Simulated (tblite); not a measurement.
# C6H11NSi2: the cost of one run

Programs: tblite 0.8.0 and PySCF 2.14.0, with density-fitted response routines of our own. Each step states its level of theory. These are calculated values for one molecule in the gas phase, unless marked as measured. Atoms are numbered from 0 throughout.

**1. Starting geometry**

20 atoms, charge 0, multiplicity 1; geometry from: force field or distance geometry start.

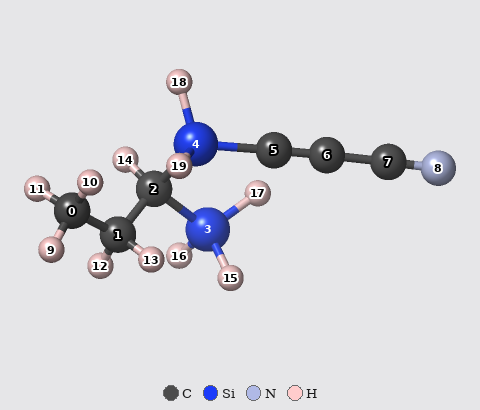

The starting geometry (carbon dark grey, silicon blue, nitrogen light blue, hydrogen pink), atoms numbered.

**2. Optimising the geometry with GFN2-xTB**

What the job is given:

```
{"job": {"kind": "relax", "xc": "GFN2-xTB", "basis": "xTB"}, "charge": 0, "multiplicity": 1}
C     -2.073900     1.945000    -0.488900
C     -1.750400     0.520200    -0.239800
C     -0.511900     0.011700    -0.954700
Si    -0.324600    -1.770100    -0.477600
Si     0.992500     0.916200    -0.339200
C      2.189700    -0.216200     0.412900
C      2.990500    -0.979900     0.940500
C      3.905400    -1.866800     1.581400
N      4.636400    -2.599300     2.107400
H     -2.972700     2.186100     0.162500
H     -1.264800     2.613300    -0.184400
H     -2.383100     2.094200    -1.553000
H     -2.596700    -0.174500    -0.488000
H     -1.514100     0.370000     0.857900
H     -0.602100     0.157400    -2.055300
H     -0.603300    -1.845300     0.991700
H     -1.317300    -2.616600    -1.189100
H      1.037300    -2.254700    -0.682200
H      1.651500     1.609300    -1.464600
H      0.506300     1.910900     0.649500
```

Launch:

```console
$ OMP_NUM_THREADS=1 python probes_run.py task.json out
```

One launch serves the whole session: the jobs run in the order shown.

**Question.** How long does this first job take on 1 thread of Arm Neoverse V2, shared host?

About 1.6 s.
